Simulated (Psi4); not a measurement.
## Geometry relaxation of AgCl (part 1 of 4)

AgCl, SMILES [Cl][Ag], computed with HF/def2-TZVPD, RHF, core potentials def2 (Psi4 1.11).

The geometry comes from this level: PBE0-D4/def2-TZVP.

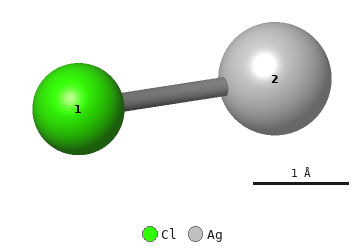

Figure 1. The input geometry (ball-and-stick view, seen at a tilt; atoms are numbered from 1 in the order of the input). Sticks mark near contacts.

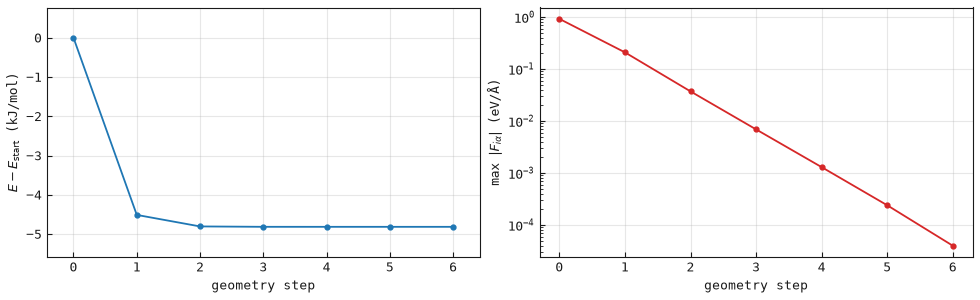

Figure 2. Progress of the relaxation, step by step (steps are counted from 0).

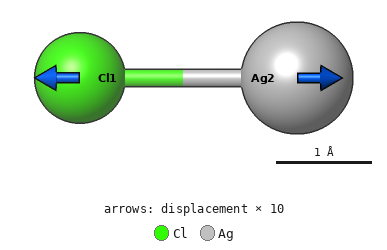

Figure 3. The starting structure with the displacements as blue arrows, magnified 10 times (ball-and-stick view, seen at a tilt). The two geometries are laid on each other by the best rigid fit. The largest moves after the best rigid fit, 0.049 Å, are those of Cl1 and Ag2. By element the largest moves are Cl 0.049 Å, Ag 0.049 Å. Distances before and after: Cl1–Ag2 2.286 → 2.384 Å. After 6 geometry steps the energy has fallen by 4.82 kJ/mol. The largest force component goes from 0.93 to under 0.0001 eV/Å. (Atoms are counted from 1 in the order of the input.)

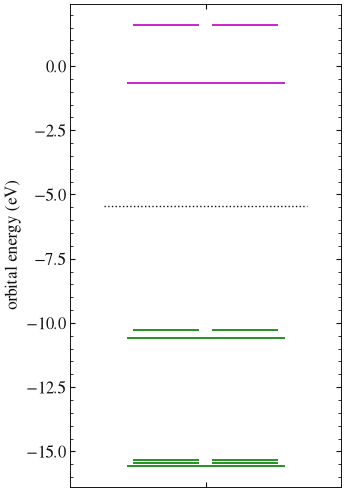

Figure 4. Orbital energies near the frontier; the dotted line parts filled from empty levels, and levels within 0.02 eV of each other stand side by side. Highest filled −10.26 eV, lowest empty −0.65 eV, 9.61 eV apart.

The input that produced these results follows, with the program's output.

The input (agcl.py)
```python
import psi4

psi4.set_memory(1600000000)
psi4.set_num_threads(1)
psi4.core.set_output_file('agcl.out', False)

molecule = psi4.geometry("""
0 1
Cl     1.86629352    -0.71337161     0.92785553
Ag    -1.81054660     0.59979907    -0.92029662
units au
symmetry c1
""")

psi4.set_options({
    'basis': 'def2-TZVPD',
    'puream': True,
    'scf_type': 'pk',
    'g_convergence': 'gau_tight',
    'geom_maxiter': 50,
})

energy_value = psi4.optimize('hf')
print('E =', round(energy_value, 9))
print(molecule.to_string(dtype='xyz', units='Angstrom'))
```

Command:
```bash
python agcl.py
```

What the program printed
```
gradient() will perform analytic gradient computation.

   => Loading Basis Set <=

    Name: DEF2-TZVPD
    Role: ORBITAL
    Keyword: BASIS

    !!!  WARNING: ECP capability is in beta. Please check occupations closely.  !!!

         ---------------------------------------------------------
                                   SCF
                              RHF Reference
                        1 Threads,   1525 MiB Core
         ---------------------------------------------------------

  ==> Geometry <==

    Molecular point group: c1
    Full point group: C_inf_v

    Geometry (in Bohr), charge = 0, multiplicity = 1:

       Center              X                  Y                   Z               Mass
    ------------   -----------------  -----------------  -----------------  -----------------
         CL           0.000000000000    -0.000000000000     3.254937741701    34.968852682000
         AG           0.000000000000     0.000000000000    -1.064696140054   106.905091600000

  Running in c1 symmetry.

  Rotational constants: A = ************  B =      0.12244  C =      0.12244 [cm^-1]
  Rotational constants: A = ************  B =   3670.65802  C =   3670.65802 [MHz]
  Nuclear repulsion =   74.774855657163940

  Charge       = 0
  Multiplicity = 1
  Electrons    = 36
  Nalpha       = 18
  Nbeta        = 18

  ==> Algorithm <==

  SCF Algorithm Type is PK.
  DIIS enabled.
  MOM disabled.
  Fractional occupation disabled.
  Guess Type is SAD.
  Energy threshold   = 1.00e-08
  Density threshold  = 1.00e-08
  Integral threshold = 1.00e-12

  ==> Primary Basis <==

  Basis Set: DEF2-TZVPD
    Blend: DEF2-TZVPD
    Number of shells: 30
    Number of basis functions: 86
    Number of Cartesian functions: 98
    Spherical Harmonics?: true
    Max angular momentum: 3

  Core potential: DEF2-TZVPD
    Number of shells: 4
    Number of ECP primitives: 14
    Number of ECP core electrons: 28
    Max angular momentum: 3

  ==> Integral Setup <==

  Using in-core PK algorithm.
   Calculation information:
      Number of atoms:                   2
      Number of AO shells:              30
      Number of primitives:             51
      Number of atomic orbitals:        98
      Number of basis functions:        86

      Integral cutoff                 1.00e-12
      Number of threads:                 1

  Performing in-core PK
  Using 13998822 doubles for integral storage.
  We computed 102952 shell quartets total.
  Whereas there are 108345 unique shell quartets.

  ==> DiskJK: Disk-Based J/K Matrices <==

    J tasked:                  Yes
    K tasked:                  Yes
    wK tasked:                  No
    Memory [MiB]:             1144
    Schwarz Cutoff:          1E-12

  Minimum eigenvalue in the overlap matrix is 3.5731546114E-03.
  Reciprocal condition number of the overlap matrix is 8.2862953099E-04.
    Using symmetric orthogonalization.

  ==> Pre-Iterations <==

  SCF Guess: Superposition of Atomic Densities via on-the-fly atomic UHF (no occupation information).

   -------------------------
    Irrep   Nso     Nmo
   -------------------------
     A         86      86
   -------------------------
    Total      86      86
   -------------------------

  ==> Iterations <==

                        Total Energy        Delta E     RMS |[F,P]|

   @RHF iter SAD:  -605.15003951523556   -6.05150e+02   0.00000e+00
   @RHF iter   1:  -605.61184118493486   -4.61802e-01   3.75388e-03 DIIS/ADIIS
   @RHF iter   2:  -605.66167332182613   -4.98321e-02   1.92925e-03 DIIS/ADIIS
   @RHF iter   3:  -605.67131393417208   -9.64061e-03   2.27505e-04 DIIS/ADIIS
   @RHF iter   4:  -605.67192660726835   -6.12673e-04   9.91159e-05 DIIS
   @RHF iter   5:  -605.67208534081306   -1.58734e-04   5.73230e-05 DIIS
   @RHF iter   6:  -605.67212357864435   -3.82378e-05   1.82572e-05 DIIS
   @RHF iter   7:  -605.67213109918339   -7.52054e-06   5.98300e-06 DIIS
   @RHF iter   8:  -605.67213188837275   -7.89189e-07   1.82694e-06 DIIS
   @RHF iter   9:  -605.67213193138809   -4.30153e-08   3.39538e-07 DIIS
   @RHF iter  10:  -605.67213193321231   -1.82422e-09   8.13483e-08 DIIS
   @RHF iter  11:  -605.67213193331190   -9.95897e-11   2.69651e-08 DIIS
   @RHF iter  12:  -605.67213193332270   -1.08002e-11   6.35048e-09 DIIS
  Energy and wave function converged.

  ==> Post-Iterations <==

    Orbital Energies [Eh]
    ---------------------

    Doubly Occupied:

       1A   -104.744408     2A    -10.472307     3A     -7.939008
       4A     -7.938196     5A     -7.938196     6A     -4.380285
       7A     -2.836973     8A     -2.834504     9A     -2.834504
      10A     -0.988377    11A     -0.574079    12A     -0.567694
      13A     -0.567694    14A     -0.559186    15A     -0.559186
      16A     -0.391812    17A     -0.381375    18A     -0.381375

    Virtual:

      19A     -0.019366    20A      0.062418    21A      0.062418
      22A      0.084066    23A      0.133914    24A      0.133914
      25A      0.135862    26A      0.183707    27A      0.288840
      28A      0.288840    29A      0.303048    30A      0.320782
      31A      0.320782    32A      0.354698    33A      0.398118
      34A      0.398118    35A      0.478256    36A      0.555028
      37A      0.555028    38A      0.642014    39A      0.642014
      40A      0.705925    41A      0.730557    42A      0.730557
      43A      0.807328    44A      0.868240    45A      0.868240
      46A      0.875259    47A      0.875259    48A      0.995993
      49A      1.344238    50A      1.861175    51A      1.910458
      52A      1.910458    53A      2.246394    54A      2.256502
      55A      2.256502    56A      2.317827    57A      2.317827
      58A      2.358396    59A      2.381159    60A      2.381159
      61A      2.436420    62A      2.436420    63A      2.456254
      64A      2.485156    65A      2.485156    66A      2.490435
      67A      2.490435    68A      2.591239    69A      2.591239
      70A      2.712722    71A      2.712722    72A      2.792313
      73A      2.937099    74A      2.947317    75A      2.947317
      76A      2.947748    77A      2.947748    78A      2.992343
      79A      2.992343    80A      3.396909    81A     11.607827
      82A     11.607827    83A     11.730130    84A     25.831357
      85A     33.981979    86A    111.218944

    Final Occupation by Irrep:
              A
    DOCC [    18 ]
    NA   [    18 ]
    NB   [    18 ]

  @RHF Final Energy:  -605.67213193332270

   => Energetics <=

    Nuclear Repulsion Energy =             74.7748556571639398
    One-Electron Energy =               -1047.1156589116817486
    Two-Electron Energy =                 366.6686713211951201
    Total Energy =                       -605.6721319333227029

Computation Completed

Properties will be evaluated at   0.000000,   0.000000,   0.000000 [a0]

Properties computed using the SCF density matrix

 Multipole Moments:

 ------------------------------------------------------------------------------------
     Multipole            Electronic (a.u.)      Nuclear  (a.u.)        Total (a.u.)
 ------------------------------------------------------------------------------------

 L = 1.  Multiply by 2.5417464519 to convert [e a0] to [Debye]
 Dipole X            :         -0.0000000            0.0000000           -0.0000000
 Dipole Y            :          0.0000000           -0.0000000            0.0000000
 Dipole Z            :        -37.9239916           35.1047149           -2.8192766
 Magnitude           :                                                    2.8192766

 ------------------------------------------------------------------------------------

	total time  =          2 seconds =       0.03 minutes

         ------------------------------------------------------------
                                   SCF GRAD
         ------------------------------------------------------------

  ==> Geometry <==

    Molecular point group: c1
    Full point group: C_inf_v

    Geometry (in Bohr), charge = 0, multiplicity = 1:

       Center              X                  Y                   Z               Mass
    ------------   -----------------  -----------------  -----------------  -----------------
         CL           0.000000000000    -0.000000000000     3.254937741701    34.968852682000
         AG           0.000000000000     0.000000000000    -1.064696140054   106.905091600000

  Nuclear repulsion =   74.774855657163940

  ==> Basis Set <==

  Basis Set: DEF2-TZVPD
    Blend: DEF2-TZVPD
    Number of shells: 30
    Number of basis functions: 86
    Number of Cartesian functions: 98
    Spherical Harmonics?: true
    Max angular momentum: 3

  Core potential: DEF2-TZVPD
    Number of shells: 4
    Number of ECP primitives: 14
    Number of ECP core electrons: 28
    Max angular momentum: 3

  ==> DirectJKGrad: Integral-Direct SCF Gradients <==

    Gradient:                    1
    J tasked:                  Yes
    K tasked:                  Yes
    wK tasked:                  No
    Integrals threads:           1
    Schwarz Cutoff:          1E-12

  -Total Gradient:
     Atom            X                  Y                   Z
    ------   -----------------  -----------------  -----------------
       1       -0.000000000023     0.000000000166    -0.021151564702
       2        0.000000000023    -0.000000000166     0.021151564677

	total time  =          4 seconds =       0.07 minutes

    			-----------------------------------------

    			 OPTKING 3.0: for geometry optimizations

    			        with contributions from

    			-----------------------------------------

	                            ===> Fragment 1 <==

	 Z (Atomic Numbers)          Masses                          Geom
	      17.000000            34.968853          0.00000000 -0.00000000  3.25493774
	      47.000000            106.905092         0.00000000  0.00000000 -1.06469614

	 - Coordinate -           - BOHR/RAD -       - ANG/DEG -
	 R(1,2)           =         4.319634           2.285852

	        --- Internal Coordinate Step in ANG or DEG, aJ/ANG or AJ/DEG ---
	-------------------------------------------------------------------------------
	           Coordinate      Previous         Force          Change          New
	           ----------      --------        ------          ------        ------
	               R(1,2)       2.28585        0.17426        0.07231       2.35816
	-------------------------------------------------------------------------------

	                                 ==> Convergence Check <==

	Measures of convergence in internal coordinates in au.

	Criteria marked as inactive (o), active & met (*), and active & unmet ( ).

	----------------------------------------------------------------------------------------------~
	   Step    Total Energy     Delta E     Max Force     RMS Force      Max Disp      RMS Disp   ~
	----------------------------------------------------------------------------------------------~
	  Convergence Criteria              o    1.50e-05 *    1.00e-05 *    6.00e-05 *    4.00e-05 *~
	----------------------------------------------------------------------------------------------~
	     1    -605.67213193   -6.06e+02 o    2.12e-02      2.12e-02      1.37e-01      1.37e-01    ~
	----------------------------------------------------------------------------------------------

Next Geometry in Ang
	Fragment 1 (Ang)

	   Cl   0.0000000000  -0.0000000000   1.7585941658
	   Ag   0.0000000000   0.0000000000  -0.5995682243

    Structure for next step:
    Molecular point group: c1
    Full point group: C_inf_v

    Geometry (in Bohr), charge = 0, multiplicity = 1:

    CL           0.000000000000    -0.000000000000     3.357904364407
    AG           0.000000000000     0.000000000000    -1.098376712295

gradient() will perform analytic gradient computation.

  ==> Geometry <==

    Molecular point group: c1
    Full point group: C_inf_v

    Geometry (in Bohr), charge = 0, multiplicity = 1:

       Center              X                  Y                   Z               Mass
    ------------   -----------------  -----------------  -----------------  -----------------
         CL           0.000000000000    -0.000000000000     3.357904364407    34.968852682000
         AG           0.000000000000     0.000000000000    -1.098376712295   106.905091600000

  Running in c1 symmetry.

  Rotational constants: A = ************  B =      0.11505  C =      0.11505 [cm^-1]
  Rotational constants: A = ************  B =   3448.99569  C =   3448.99569 [MHz]
  Nuclear repulsion =   72.481962973264444

  Charge       = 0
  Multiplicity = 1
  Electrons    = 36
  Nalpha       = 18
  Nbeta        = 18

  ==> Algorithm <==

  SCF Algorithm Type is PK.
  DIIS enabled.
  MOM disabled.
  Fractional occupation disabled.
  Guess Type is READ.
  Energy threshold   = 1.00e-08
  Density threshold  = 1.00e-08
  Integral threshold = 1.00e-12

   => Loading Basis Set <=

    Name: DEF2-TZVPD
    Role: ORBITAL
    Keyword: BASIS

    !!!  WARNING: ECP capability is in beta. Please check occupations closely.  !!!

  Reading orbitals from file scr/agcl.default.13756.180.npy, no projection.

  ==> Integral Setup <==

  Using in-core PK algorithm.
   Calculation information:
      Number of atoms:                   2
      Number of AO shells:              30
      Number of primitives:             51
      Number of atomic orbitals:        98
      Number of basis functions:        86

      Integral cutoff                 1.00e-12
      Number of threads:                 1

  Performing in-core PK
  Using 13998822 doubles for integral storage.
  We computed 102729 shell quartets total.
  Whereas there are 108345 unique shell quartets.

  ==> DiskJK: Disk-Based J/K Matrices <==

    J tasked:                  Yes
    K tasked:                  Yes
    wK tasked:                  No
    Memory [MiB]:             1144
    Schwarz Cutoff:          1E-12

  Minimum eigenvalue in the overlap matrix is 4.2643963736E-03.
  Reciprocal condition number of the overlap matrix is 9.9927559082E-04.
    Using symmetric orthogonalization.

  ==> Pre-Iterations <==

  SCF Guess: Orbitals guess was supplied from a previous computation.

   -------------------------------------------------------
    Irrep   Nso     Nmo     Nalpha   Nbeta   Ndocc  Nsocc
   -------------------------------------------------------
     A         86      86      18      18      18       0
   -------------------------------------------------------
    Total      86      86      18      18      18       0
   -------------------------------------------------------

  ==> Iterations <==

                        Total Energy        Delta E     RMS |[F,P]|

   @RHF iter   0:  -605.66623477717951   -6.05666e+02   1.41901e-03
   @RHF iter   1:  -605.67381550714902   -7.58073e-03   6.26747e-05 DIIS
   @RHF iter   2:  -605.67384247515326   -2.69680e-05   2.62218e-05 DIIS
   @RHF iter   3:  -605.67384753819192   -5.06304e-06   1.10170e-05 DIIS
   @RHF iter   4:  -605.67384983440638   -2.29621e-06   5.18499e-06 DIIS
   @RHF iter   5:  -605.67385037161614   -5.37210e-07   2.10146e-06 DIIS
   @RHF iter   6:  -605.67385044155526   -6.99391e-08   6.81056e-07 DIIS
   @RHF iter   7:  -605.67385044681953   -5.26427e-09   2.14718e-07 DIIS
   @RHF iter   8:  -605.67385044742321   -6.03677e-10   4.25626e-08 DIIS
   @RHF iter   9:  -605.67385044744958   -2.63753e-11   9.58156e-09 DIIS
  Energy and wave function converged.

  ==> Post-Iterations <==

    Final Occupation by Irrep:
              A
    DOCC [    18 ]
    NA   [    18 ]
    NB   [    18 ]

  @RHF Final Energy:  -605.67385044744958

   => Energetics <=

    Nuclear Repulsion Energy =             72.4819629732644444
    One-Electron Energy =               -1042.5742544199115400
    Two-Electron Energy =                 364.4184409991975713
    Total Energy =                       -605.6738504474494675

Computation Completed

Properties will be evaluated at   0.000000,   0.000000,   0.000000 [a0]
```

Time and hardware: the Psi4 run behind this (2 atoms in its input, 2 SCF iterations) took 40 s of wall time on one thread of AMD EPYC 7R43 (Zen 3). The host was shared with other jobs, which can slow a run.
